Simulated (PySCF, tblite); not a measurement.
# CH₇B₂NO: infrared bands, NMR shifts, spin-spin couplings, electronic excitations, core binding energies and K edges in gas and solvents

Aim: compute the infrared bands, NMR shifts, spin-spin couplings, electronic excitations, core binding energies and K edges of CH₇B₂NO (`BOBNC`), and see what a dielectric continuum does where one was used.

Programs: tblite 0.8.0 and PySCF 2.14.0, with density-fitted response routines of our own. Each step states its level of theory. These are calculated values for one molecule, in the gas phase or a continuum, unless marked as measured. Atoms are numbered from 0 throughout.

### Step 1. The starting structure

12 atoms, charge 0, multiplicity 1; geometry from: force field or distance geometry start.

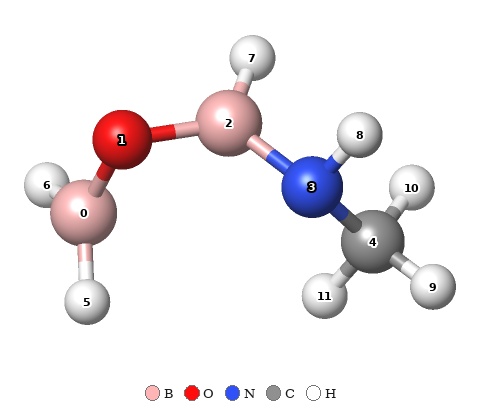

As it starts; boron pink, oxygen red, nitrogen blue, carbon grey, hydrogen white, atoms numbered.

### Step 2. Optimising the geometry with GFN2-xTB

What the job is given:

```
{"job": {"kind": "relax", "xc": "GFN2-xTB", "basis": "xTB"}, "charge": 0, "multiplicity": 1}
B      2.048000     0.458300     0.883300
O      1.383400    -0.814100     1.154900
B      0.366200    -0.969900     0.140600
N     -1.074200    -0.494600     0.407700
C     -1.481600     0.481600    -0.577000
H      1.643100     1.450200     1.396400
H      2.996800     0.503800     0.187000
H      0.620300    -1.510300    -0.875300
H     -1.687300    -1.342000     0.315200
H     -2.526300     0.804800    -0.370700
H     -1.453200     0.050200    -1.612500
H     -0.833900     1.381300    -0.531600
```

The run is started by

```bash
$ OMP_NUM_THREADS=1 python probes_run.py task.json out
```

One launch serves the whole session: the jobs run in the order shown.

The log of the run:

```text
step      E/eV     max force
  0    -413.39362    4.043
  1    -413.76333    2.645
  2    -413.93043    1.580
  3    -413.97772    0.854
  4    -414.02693    0.462
  5    -414.04433    0.538
  6    -414.10902    0.599
  7    -414.14425    0.614
  8    -414.18323    0.618
  9    -414.22958    0.704
 10    -414.29397    0.843
 11    -414.37093    0.996
 12    -414.44496    0.817
 13    -414.47119    0.883
 14    -414.52095    0.792
 15    -414.59953    0.912
 16    -414.77491    0.847
 17    -414.85682    1.202
 18    -414.96823    1.355
 19    -415.11709    1.243
 20    -415.18684    1.667
 21    -415.31946    0.990
 22    -415.39940    0.697
 23    -415.44823    0.629
 24    -415.49919    0.740
 25    -415.56731    0.830
 26    -415.64550    0.789
 27    -415.68549    0.450
 28    -415.70092    0.283
 29    -415.71254    0.312
 30    -415.72103    0.256
 31    -415.72810    0.237
 32    -415.73780    0.249
 33    -415.74855    0.266
 34    -415.75721    0.258
 35    -415.76437    0.243
 36    -415.77127    0.228
 37    -415.78038    0.367
 38    -415.79169    0.404
 39    -415.80130    0.309
 40    -415.80920    0.216
 41    -415.81666    0.264
 42    -415.82421    0.285
 43    -415.83125    0.233
 44    -415.83623    0.174
 45    -415.83868    0.162
 46    -415.84053    0.173
 47    -415.84229    0.135
 48    -415.84541    0.084
 49    -415.84646    0.076
 50    -415.84799    0.075
 51    -415.84904    0.081
 52    -415.84999    0.082
 53    -415.85052    0.071
 54    -415.85084    0.038
 55    -415.85101    0.031
 56    -415.85111    0.023
 57    -415.85116    0.023
 58    -415.85122    0.024
 59    -415.85128    0.025
 60    -415.85134    0.025
 61    -415.85142    0.022
 62    -415.85156    0.032
 63    -415.85179    0.043
 64    -415.85213    0.044
 65    -415.85246    0.034
 66    -415.85266    0.032
 67    -415.85276    0.030
 68    -415.85285    0.027
 69    -415.85294    0.022
 70    -415.85302    0.015
 71    -415.85306    0.015
 72    -415.85307    0.013
 73    -415.85309    0.009
```

Relaxation path: (not every step is listed)

| step | energy from step 0 (eV) | largest force (eV/Å) |
| --- | --- | --- |
| 0 | 0.0000 | 4.0425 |
| 1 | -0.3697 | 2.6453 |
| 2 | -0.5368 | 1.5804 |
| 3 | -0.5841 | 0.8544 |
| 4 | -0.6333 | 0.4622 |
| 5 | -0.6507 | 0.5385 |
| 6 | -0.7154 | 0.5993 |
| 7 | -0.7506 | 0.6136 |
| 8 | -0.7896 | 0.6183 |
| 14 | -1.1273 | 0.7925 |
| 20 | -1.7932 | 1.6673 |
| 26 | -2.2519 | 0.7891 |
| 32 | -2.3442 | 0.2490 |
| 38 | -2.3981 | 0.4037 |
| 44 | -2.4426 | 0.1737 |
| 50 | -2.4544 | 0.0754 |
| 56 | -2.4575 | 0.0228 |
| 62 | -2.4579 | 0.0323 |
| 68 | -2.4592 | 0.0267 |
| 69 | -2.4593 | 0.0218 |
| 70 | -2.4594 | 0.0151 |
| 71 | -2.4594 | 0.0153 |
| 72 | -2.4595 | 0.0131 |
| 73 | -2.4595 | 0.0095 |

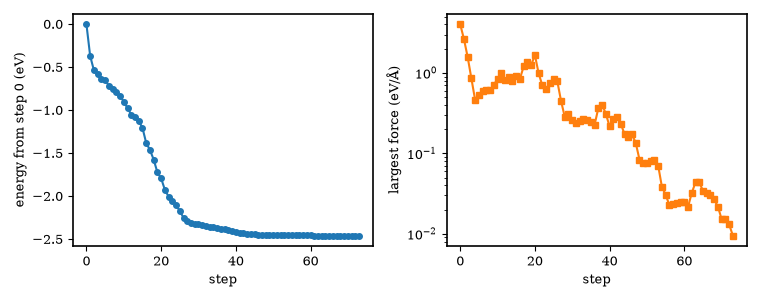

Energy and largest force along the relaxation.

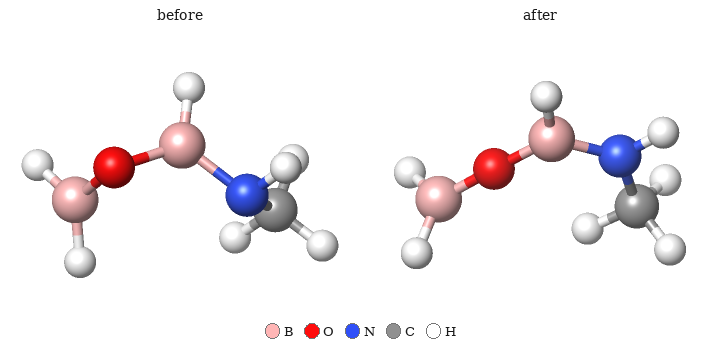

Before and after, at one scale.

Close pairs (by a distance rule), those that changed most:

| bond | before (Å) | after (Å) | change (Å) |
| --- | --- | --- | --- |
| B0–O1 | 1.461 | 1.294 | -0.167 |
| B2–N3 | 1.540 | 1.404 | -0.136 |
| O1–B2 | 1.445 | 1.323 | -0.121 |
| N3–H8 | 1.050 | 1.007 | -0.043 |
| C4–H10 | 1.122 | 1.095 | -0.028 |
| C4–H11 | 1.110 | 1.088 | -0.021 |
| C4–H9 | 1.113 | 1.095 | -0.018 |
| B0–H6 | 1.178 | 1.186 | +0.008 |

The final coordinates are the input of the step that follows.

### Step 3. Vibrational analysis with GFN2-xTB

What the job is given:

```
{"job": {"kind": "ir", "xc": "GFN2-xTB", "basis": "xTB"}, "charge": 0, "multiplicity": 1}
B      2.052547     0.653091     0.774541
O      1.164990    -0.259262     0.540491
B      0.235087    -1.164088     0.279687
N     -1.007571    -0.795806    -0.260595
C     -1.444189     0.541641    -0.593162
H      2.085714     1.191554     1.830100
H      2.836019     0.946550    -0.065667
H      0.444628    -2.301951     0.500968
H     -1.704456    -1.497006    -0.452295
H     -2.324516     0.825091    -0.007342
H     -1.697883     0.618984    -1.655144
H     -0.639171     1.240517    -0.373480
```

The log of the run:

```text
mode    cm-1     km/mol
  1      90.3      0.00
  2     107.0      0.54
  3     135.7      0.77
  4     227.1      1.95
  5     262.3      0.30
  6     349.5     12.58
  7     561.8     55.73
  8     580.4      8.84
  9     773.2    107.58
 10     890.8    117.19
 11     907.5      6.85
 12     958.6     62.77
 13     970.9      2.81
 14    1065.9     74.67
 15    1116.1      0.59
 16    1153.4     62.81
 17    1218.9     95.59
 18    1297.1     65.91
 19    1408.0     64.99
 20    1430.3     95.48
 21    1483.3      4.48
 22    1499.2      8.31
 23    1584.4    640.74
 24    2481.2    249.85
 25    2491.0    223.56
 26    2557.2    182.28
 27    2924.2     56.38
 28    2949.4     67.43
 29    3028.7     19.18
 30    3477.9      3.05
```

The strongest bands and the atoms that carry them (share of the mass-weighted mode):

| cm⁻¹ | km/mol | atoms |
| --- | --- | --- |
| 773 | 107.6 | H7 68 %, B2 25 % |
| 891 | 117.2 | H6 33 %, H5 33 %, B0 26 % |
| 1219 | 95.6 | H6 31 %, H5 31 %, H8 12 % |
| 1430 | 95.5 | N3 29 %, H10 16 %, H9 16 %, B2 12 % |
| 1584 | 640.7 | O1 55 %, B0 27 %, B2 16 % |
| 2481 | 249.8 | H6 56 %, H5 33 %, B0 11 % |
| 2491 | 223.6 | H5 60 %, H6 37 % |
| 2557 | 182.3 | H7 92 % |

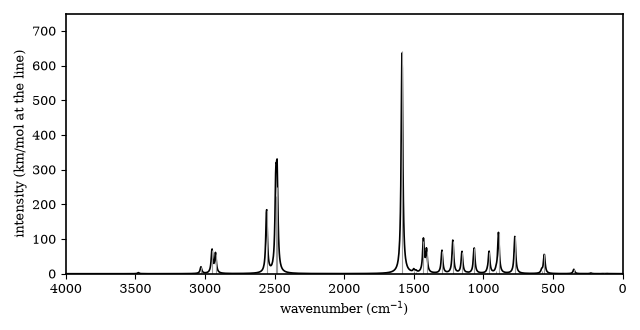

The infrared spectrum from these modes, unscaled. Lines are broadened to a width of 14 cm⁻¹ (Lorentzian).

### Step 4. Geometry optimisation at PBE0-D3(BJ)/def2-SVP

What the job is given:

```
{"job": {"xc": "PBE0", "basis": "def2-SVP", "d3": "d3bj", "grid": 1, "shake": 0.01, "kind": "geom"}, "charge": 0, "multiplicity": 1}
B      2.072960     0.627530     0.778720
O      1.159310    -0.263790     0.538340
B      0.214890    -1.166410     0.271030
N     -0.974340    -0.793550    -0.264120
C     -1.447000     0.534960    -0.603710
H      2.081810     1.196370     1.827710
H      2.845600     0.944550    -0.065420
H      0.460090    -2.296500     0.495920
H     -1.706280    -1.491600    -0.432940
H     -2.327210     0.822660     0.002680
H     -1.706750     0.616070    -1.646320
H     -0.633370     1.241430    -0.366780
```

The log of the run:

```text
step   0  E = -221.66857432  max force = 0.057762
step   1  E = -221.67236390  max force = 0.025013
step   2  E = -221.67271310  max force = 0.008602
step   3  E = -221.67352143  max force = 0.007836
step   4  E = -221.67414678  max force = 0.005581
step   5  E = -221.67445539  max force = 0.002489
step   6  E = -221.67445293  max force = 0.002375
step   7  E = -221.67454747  max force = 0.000988
step   8  E = -221.67462647  max force = 0.000536
step   9  E = -221.67463591  max force = 0.000399
optimisation converged
```

Wall time 27 s (1 thread of Arm Neoverse V2, shared host); peak memory 0.43 GiB.

Along the way:

| step | energy from step 0 (eV) | largest force component (eV/Å) |
| --- | --- | --- |
| 0 | 0.0000 | 2.9702 |
| 1 | -0.1031 | 1.2862 |
| 2 | -0.1126 | 0.4423 |
| 3 | -0.1346 | 0.4029 |
| 4 | -0.1516 | 0.2870 |
| 5 | -0.1600 | 0.1280 |
| 6 | -0.1600 | 0.1221 |
| 7 | -0.1625 | 0.0508 |
| 8 | -0.1647 | 0.0276 |
| 9 | -0.1649 | 0.0205 |

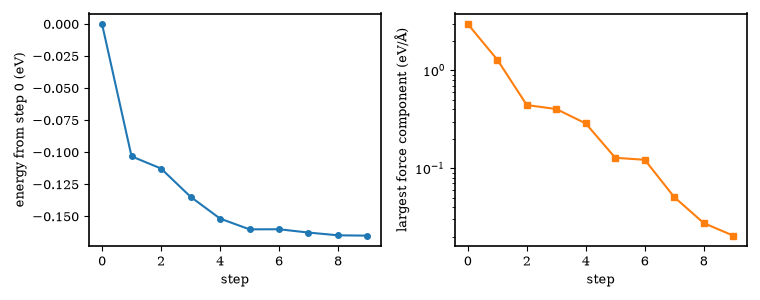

Energy and largest force along the relaxation.

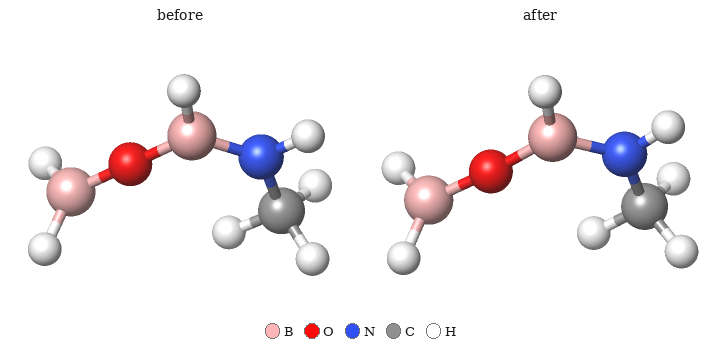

Before and after, at one scale.

Distances of close pairs at the start and the end, largest changes first:

| bond | before (Å) | after (Å) | change (Å) |
| --- | --- | --- | --- |
| B2–N3 | 1.356 | 1.400 | +0.044 |
| B2–H7 | 1.178 | 1.209 | +0.031 |
| B0–O1 | 1.299 | 1.328 | +0.029 |
| B0–H6 | 1.187 | 1.215 | +0.027 |
| C4–H10 | 1.078 | 1.104 | +0.026 |
| O1–B2 | 1.333 | 1.359 | +0.026 |
| B0–H5 | 1.193 | 1.215 | +0.021 |
| N3–H8 | 1.025 | 1.012 | -0.014 |

The next job starts from the end point, and lists it.

| at the end point | value |
| --- | --- |
| rotational constants (GHz, main isotopes) | 11.188, 3.109, 2.528 |
| dipole moment (D) | 2.40 |

### Step 5. Shielding tensors: PBE0/pcSseg-1

What the job is given:

```
{"job": {"kind": "nmr", "xc": "PBE0", "basis": "pcSseg-1"}, "charge": 0, "multiplicity": 1}
B      2.044874     0.681611     0.955346
O      1.100257    -0.200992     0.652517
B      0.196275    -1.148201     0.287860
N     -1.001386    -0.800774    -0.348766
C     -1.455012     0.516331    -0.711909
H      2.022067     1.225280     2.041222
H      2.906675     0.936408     0.137950
H      0.433880    -2.309278     0.527649
H     -1.633801    -1.554106    -0.586146
H     -2.403902     0.780493    -0.214235
H     -1.607243     0.617771    -1.800200
H     -0.706204     1.261421    -0.411917
```

With the program's defaults for keys left out, this is: GIAO PBE0/pcSseg-1 NMR shielding, non-relativistic, gas phase.

The log of the run:

```text
coarse grid: 9752 points
cycle   1  E = -221.6943993925  dE =  4.183e-01  |g| = 6.261e-01  |ddm| = 2.775e+00
cycle   2  E = -221.5672363695  dE =  1.272e-01  |g| = 1.038e+00  |ddm| = 1.095e+00
cycle   3  E = -221.7673959739  dE = -2.002e-01  |g| = 9.375e-02  |ddm| = 7.476e-01
cycle   4  E = -221.7686674961  dE = -1.272e-03  |g| = 4.989e-02  |ddm| = 7.632e-02
cycle   5  E = -221.7691739106  dE = -5.064e-04  |g| = 9.673e-03  |ddm| = 3.539e-02
cycle   6  E = -221.7691947197  dE = -2.081e-05  |g| = 1.978e-03  |ddm| = 7.799e-03
cycle   7  E = -221.7691955966  dE = -8.768e-07  |g| = 4.949e-04  |ddm| = 1.612e-03
final grid: 93432 points
cycle   8  E = -221.8054309618  dE = -2.413e-05  |g| = 9.302e-03  |ddm| = 1.677e-02
cycle   9  E = -221.8054079667  dE =  2.300e-05  |g| = 1.456e-02  |ddm| = 1.284e-02
cycle  10  E = -221.8054481484  dE = -4.018e-05  |g| = 1.302e-03  |ddm| = 8.262e-03
cycle  11  E = -221.8054485438  dE = -3.954e-07  |g| = 2.028e-04  |ddm| = 1.124e-03
cycle  12  E = -221.8054485521  dE = -8.301e-09  |g| = 6.684e-05  |ddm| = 1.687e-04
cycle  13  E = -221.8054485530  dE = -9.341e-10  |g| = 2.655e-05  |ddm| = 5.322e-05
converged SCF energy = -221.8054485530

GIAO shielding tensors (ppm)
atom      isotropic    diamagn.    paramagn.     s11        s22        s33       span
  0 B       57.503     195.277    -137.774     11.850     54.319    106.339     94.489
  1 O       60.360     391.705    -331.346    -96.722     51.986    225.815    322.537
  2 B       78.804     197.769    -118.965     46.564     87.199    102.649     56.085
  3 N      175.430     321.397    -145.967    102.935    209.283    214.071    111.136
  4 C      157.233     245.334     -88.102    131.184    156.270    184.244     53.060
  5 H       25.782      29.367      -3.585     25.070     25.686     26.592      1.522
  6 H       25.795      29.547      -3.752     25.068     25.661     26.656      1.588
  7 H       26.834      29.214      -2.380     24.288     26.226     29.989      5.700
  8 H       28.606      31.262      -2.657     21.950     28.308     35.560     13.610
  9 H       28.788      28.352       0.437     23.966     26.729     35.671     11.704
 10 H       28.790      28.513       0.277     23.975     26.726     35.668     11.693
 11 H       28.222      30.987      -2.765     23.756     28.826     32.083      8.327
```

Wall time 6.9 s (1 thread of Arm Neoverse V2, shared host); peak memory 0.58 GiB.

Shifts follow as δ = σ(reference) − σ, with reference shieldings (ppm) from runs at the same level and on the same kind of geometry: 1H TMS 31.27, 13C TMS 184.4, 15N NH3 265.7, 17O H2O 334.6, 11B BF3·OEt2 100.7. The references are single molecules in the gas phase, so shifts against H2O, NH3, PH3, H3PO4 or CFCl3 are not on the usual liquid scales and can be off by tens of ppm. Atoms listed in one row are averaged.

| atoms | environment | σ (ppm) | δ (ppm) | δ scaled to CDCl3 |
| --- | --- | --- | --- | --- |
| C4 | methyl carbon bonded to N | 157.2 | 27.2 | 25.9 |
| H5, H6 | hydrogen on a boron bonded to O | 25.79 | 5.48 | – |
| H7 | hydrogen on a boron bonded to N, O | 26.83 | 4.43 | – |
| H9, H10, H11 | hydrogen on a methyl carbon bonded to N | 28.60 | 2.67 | 2.74 |
| H8 | hydrogen on a nitrogen bonded to C, B | 28.61 | 2.66 | – |
| B0 | boron bonded to O, 2 H | 57.5 | 43.2 | – |
| B2 | boron bonded to N, O, H | 78.8 | 21.9 | – |
| O1 | oxygen bonded to 2 B | 60.4 | 274.2 | – |
| N3 | nitrogen bonded to C, B, H | 175.4 | 90.2 | – |

The scaled column applies a straight-line fit of computed shieldings to shifts measured in CDCl3 (root-mean-square error 0.21 ppm for H, 2.0 ppm for C).

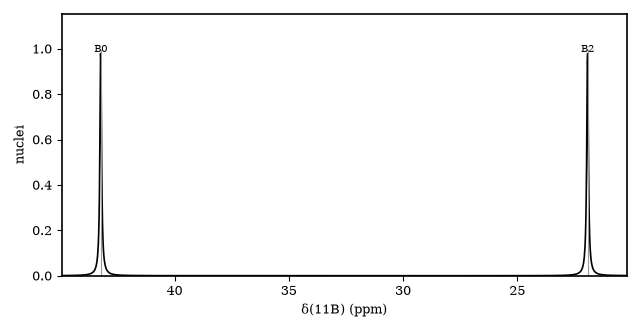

11B lines at the computed shifts, without couplings. Lines are broadened to a width of 0.09 ppm (Lorentzian).

Charges from the same density, by scheme (e):

| atoms | Mulliken | IAO | Hirshfeld | ESP fit |
| --- | --- | --- | --- | --- |
| B0 | 0.26 | 0.16 | 0.18 | 0.29 |
| O1 | -0.41 | -0.36 | -0.18 | -0.04 |
| B2 | 0.40 | 0.25 | 0.18 | -0.01 |
| N3 | -0.54 | -0.41 | -0.18 | -0.30 |
| C4 | -0.11 | -0.29 | -0.06 | -0.18 |

Hirshfeld charges:

| atom | value (e) |
| --- | --- |
| B0 | 0.18 |
| O1 | -0.18 |
| B2 | 0.18 |
| N3 | -0.18 |
| C4 | -0.06 |
| H5 | -0.07 |
| H6 | -0.07 |
| H7 | -0.07 |
| H8 | 0.13 |
| H9 | 0.04 |
| H10 | 0.04 |
| H11 | 0.05 |

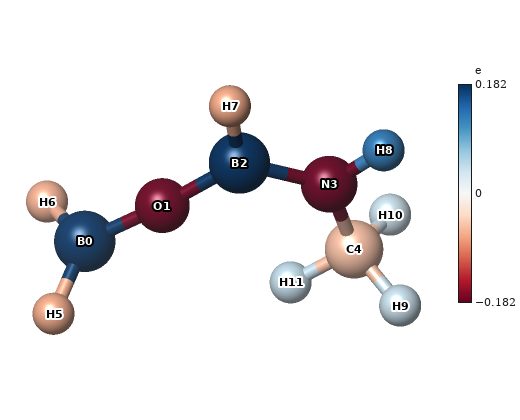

Hirshfeld charges, as colours on the atoms.

Mayer bond orders: B0–O1 1.24, O1–B2 1.01, B2–N3 1.30, N3–C4 0.96.

[end of part 1 of 3]
